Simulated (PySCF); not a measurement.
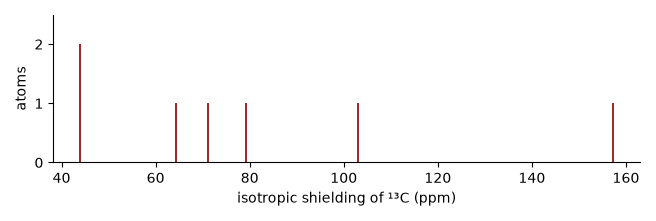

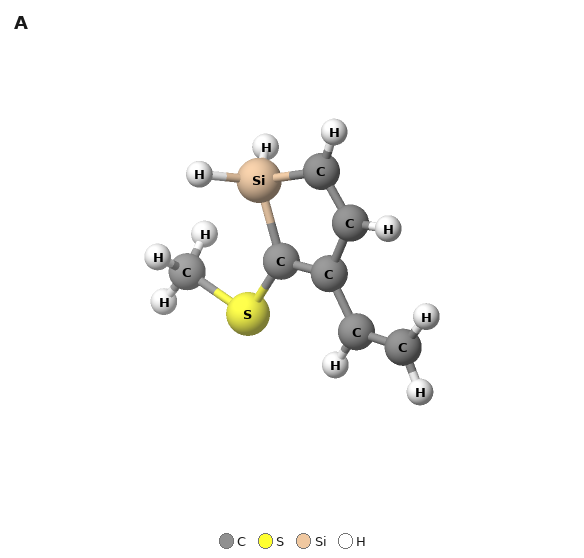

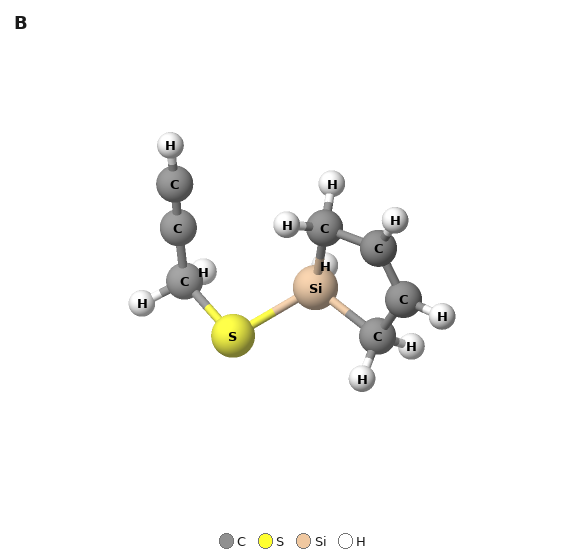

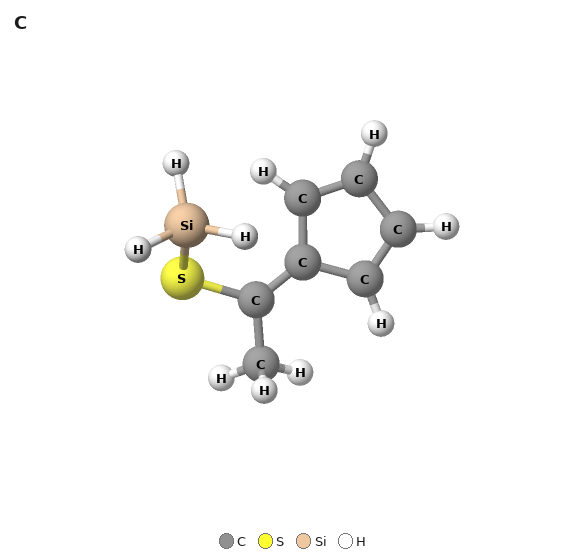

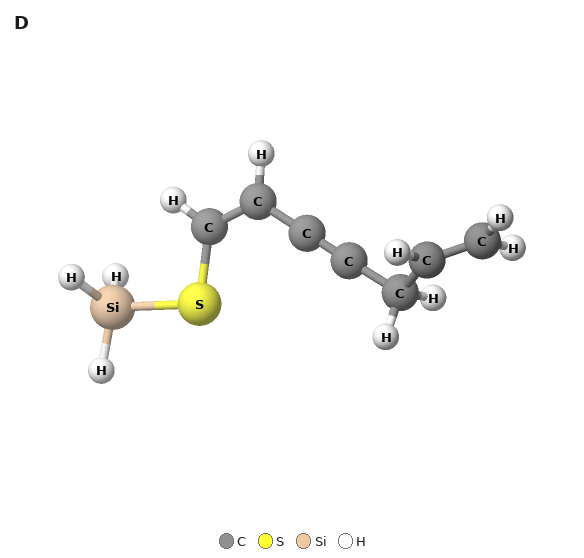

The sticks are computed shieldings of one of the molecules, for one fixed geometry (GFN2-xTB) with near-equal lines merged to their mean. Low shielding means a high chemical shift. Method: GIAO PBE0/pcSseg-1 NMR shielding, non-relativistic, gas phase (PySCF 2.14.0).

> Match the spectrum to a structure.

D, `C=CCC#C/C=C\S[SiH3]`. Its 7 C atoms give lines at 43.9 (2 atoms), 64.3, 71.1, 79.2, 102.9, 157.2 ppm.

The geometry is semi-empirical. Around Si such bond lengths and angles can be off by a tenth of an ångström or more and by several degrees, and values that hang on the shape move with them.

Cost: 4 timed runs behind this (PBE0/pcSseg-1 NMR shielding; inputs of 19 atoms) took 80 s to 1.8 min of wall time each, on one thread of Arm Neoverse N1. The hosts were shared with other jobs.
